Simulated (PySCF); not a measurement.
# CH2O (SMILES [CH2][O]): ROCCSD(T)/STO-3G

What is the energy change on altering one bond length of CH2O at ROCCSD(T)/STO-3G? 

The calculation is run with PySCF 2.14.0.

9 further runs of the same task are left out: 9 set aside as unsound or not needed.

### 1 The molecule

CH2O: 4 atoms, total charge 0, spin state triplet. SMILES: `[CH2][O]`. The coordinates come from a GFN2-xTB relaxation.

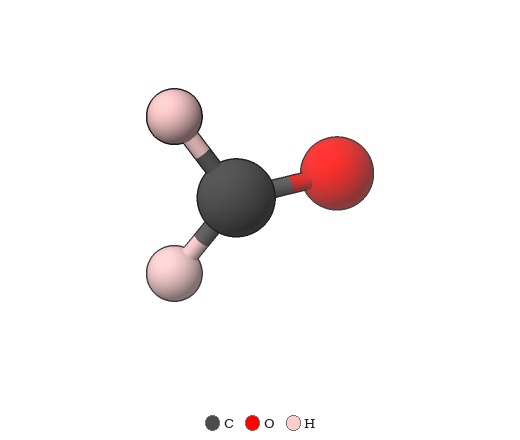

Viewed from a chosen angle; carbon dark grey, oxygen red, hydrogen pink.

### 2 The energy at ROCCSD(T)/STO-3G

The input, calc.py:

```python
# [CH2][O]
from pyscf import gto, scf, cc

mol = gto.M(
    atom='C 0.053560 -0.032980 -0.216490; O 0.971140 0.673500 0.315200; H -0.951980 0.417180 -0.270270; H -0.072720 -1.057700 0.171560',
    verbose=3,
    basis='sto-3g',
    spin=2,
    max_memory=1860,
)

mf = scf.ROHF(mol)
mf.conv_tol = 1e-10
mf.kernel()
if not mf.converged:
    mf = mf.newton().run(mf.mo_coeff, mf.mo_occ)

mycc = cc.CCSD(mf, frozen=2)
mycc.kernel()
e_t = mycc.ccsd_t()
energy = mycc.e_tot + e_t
print('Final energy', energy)
```

Command:

```
$ OMP_NUM_THREADS=1 python calc.py
```

Log:

```text
converged SCF energy = -112.308332237447

WARN: RCCSD method does not support ROHF method. ROHF object is converted to UHF object and UCCSD method is called.

E(UCCSD) = -112.3914345222323  E_corr = -0.08310228478487211
UCCSD(T) correction = -0.00114457194053241
Final energy -112.3925790941728
```

Wall time 0.82 s (1 thread of Arm Neoverse V1, shared host); peak memory 0.12 GiB.

### 3 The distorted shape, same level

The input, geometry.xyz:

```xyz
4

C      1.863488    -0.843248    -0.119688
O      2.781068    -0.136768     0.412002
H     -0.951980     0.417180    -0.270270
H      1.737208    -1.867968     0.268362
```

The input, run.py:

```python
from pyscf import gto, cc

mol = gto.Mole()
mol.atom = 'geometry.xyz'
mol.basis = 'sto-3g'
mol.spin = 2
mol.max_memory = 1860
mol.verbose = 3
mol.build()

mf = mol.ROHF()
mf.conv_tol = 1e-10
mf.kernel()
if not mf.converged:
    mf = mf.newton().run(mf.mo_coeff, mf.mo_occ)

mycc = cc.CCSD(mf, frozen=2)
mycc.kernel()
e_t = mycc.ccsd_t()
e_final = mycc.e_tot + e_t
print('E = %.10f Eh' % e_final)
```

Command:

```
$ OMP_NUM_THREADS=1 python run.py
```

Log:

```text
converged SCF energy = -112.18116678473

WARN: RCCSD method does not support ROHF method. ROHF object is converted to UHF object and UCCSD method is called.

E(UCCSD) = -112.3310700672587  E_corr = -0.1499032825286586
UCCSD(T) correction = -0.00669026241878759
E = -112.3377603297 Eh
```

Run time: 0.88 s. Hardware: 1 thread of Arm Neoverse V1, shared host; peak memory 0.12 GiB.

### 4 Summary of results

Level: ROCCSD(T)/STO-3G, 2 core orbitals frozen.

```
                                                         quantity          value
                                        first shape: total energy  -112.39258 Eh
                first shape: dipole moment (Hartree–Fock density)         0.89 D
         first shape: correlation energy (2 core orbitals frozen)      -84.2 mEh
                                      first shape: (T) correction      -1.14 mEh
                   first shape: ⟨S²⟩ of the reference determinant          2.000
                                       first shape: T1 diagnostic          0.023
                                    distorted shape: total energy  -112.33776 Eh
            distorted shape: dipole moment (Hartree–Fock density)         1.39 D
     distorted shape: correlation energy (2 core orbitals frozen)     -156.6 mEh
                                  distorted shape: (T) correction      -6.69 mEh
               distorted shape: ⟨S²⟩ of the reference determinant          2.000
                                   distorted shape: T1 diagnostic          0.030
energy change with the C1–H3 bond stretched from 1.103 to 3.088 Å       1.492 eV
```

With the C1–H3 bond stretched from 1.103 to 3.088 Å the energy rises by 1.49 eV (144 kJ/mol). The first shape isn't relaxed at this level, so the change isn't measured from a minimum. The minimal basis adds a large error of its own. The triples (first shape) make up 1.4 % of the correlation energy. The triples (distorted shape) make up 4.3 % of the correlation energy.
